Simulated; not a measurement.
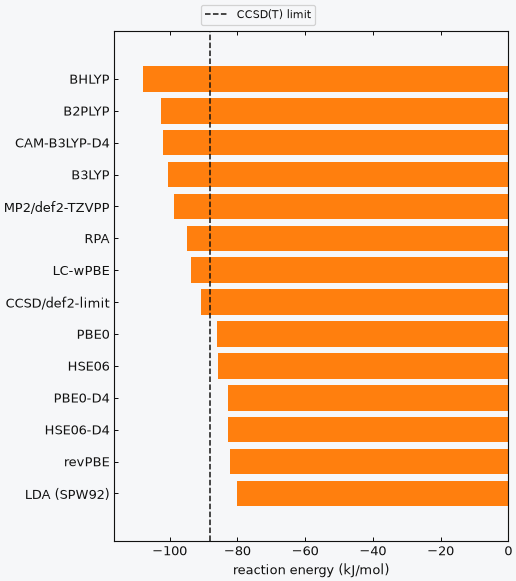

Electronic reaction energy of CH₆BGaTe (C[B]([GaH2])[TeH]) + AlH₃O ([OH][AlH2]) → GaAlH₄O ([AlH2][O][GaH2]) + CH₅BTe (CB[TeH]) (SMILES in brackets) at several levels (functionals in def2-TZVPP unless a basis is named), isolated molecules at PBE0-D4 triple-zeta geometries, minima by their frequencies, no zero-point or thermal terms. The line is frozen-core CCSD(T) at the basis limit (MP2 extrapolated from triple and quadruple zeta, plus CCSD(T) less MP2 in a smaller set). B2PLYP and RPA hold a correlation term that converges slowly with the basis, so part of the distance to the limit is basis error. No dispersion term is added to BHLYP, B2PLYP, B3LYP, LC-wPBE, PBE0, HSE06 and revPBE. The distance of MP2/def2-TZVPP to the limit includes basis error. Core potentials past Kr. The limit lies 7.7 kJ/mol from CCSD(T)/def2-TZVPP, so the line itself is uncertain by a part of that.

### Which level comes closest to the line (CCSD(T) limit), and which misses most?

Closest PBE0 (−86.0 kJ/mol), against −88.0 kJ/mol; farthest BHLYP (−107.8 kJ/mol).

### What range do the values span, the line included?

From −107.8 kJ/mol (BHLYP) to −80.2 kJ/mol (LDA (SPW92)).

Caveats: no scalar relativity up to krypton; outer-core shells are correlated without core-valence functions, which makes the correlated values less sure; spin-orbit coupling is left out, and with Te it can shift these values.
